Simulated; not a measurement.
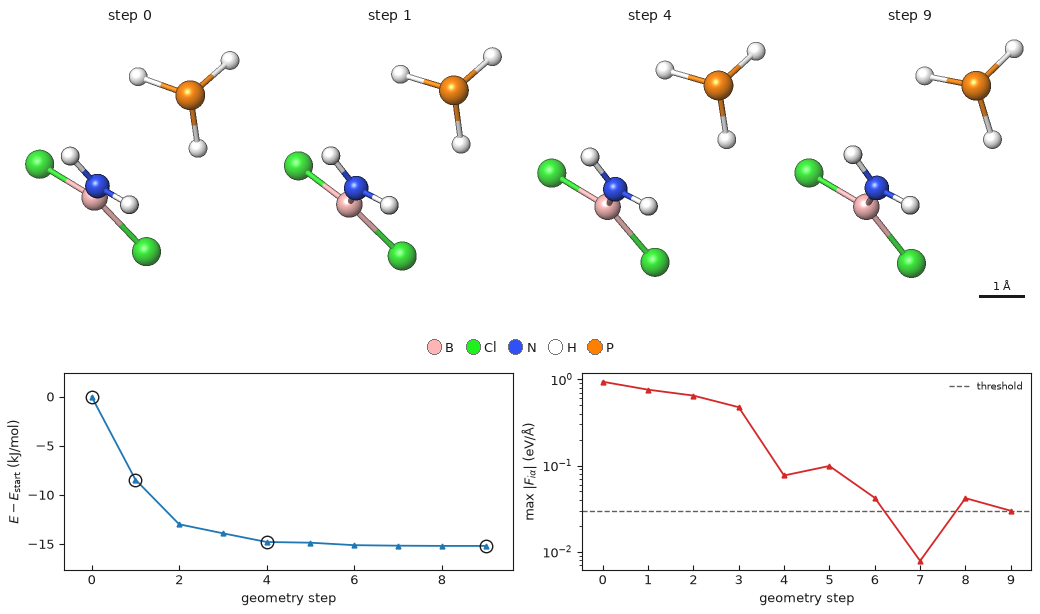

Frames of a relaxation of BPNH₅Cl₂, marked on the history of the run. The picture is a ball-and-stick view, seen from a free direction.

The run was meant to prepare an end point of a later path (reaction) calculation, from a guessed geometry; whether the relaxed structure still is that end point isn't judged here.

The calculation used RKS PBE0-D4/def2-SVP. Set-up: no spin polarisation; force threshold 0.03 eV/Å; at most 50 steps.

Describe the path.

Answer. A Cl atom moves most after the best rigid fit: 0.43 Å. Largest moves by element: Cl 0.43 Å, H 0.40 Å, B 0.28 Å, P 0.25 Å, N 0.07 Å. Some distances before and after: B–Cl 1.825 → 1.767 Å, B–N 1.382 → 1.387 Å, B–Cl 1.762 → 1.766 Å. Over 9 geometry steps the energy falls by 15.2 kJ/mol. The largest force component goes from 0.94 to 0.03 eV/Å. The run took 31 s on 2 threads of Arm Neoverse V2 (shared host), peak memory 0.25 GiB. From step 0 to 1: the B atom moves most (0.19 Å), energy −8.44 kJ/mol. From step 1 to 4: a Cl atom moves most (0.22 Å), energy −6.35 kJ/mol. From step 4 to 9: an H atom moves most (0.16 Å), energy −0.40 kJ/mol.

Limits of the set-up: the start holds two separate molecules, 2.6 Å apart at their closest, whose relative position is a soft coordinate.
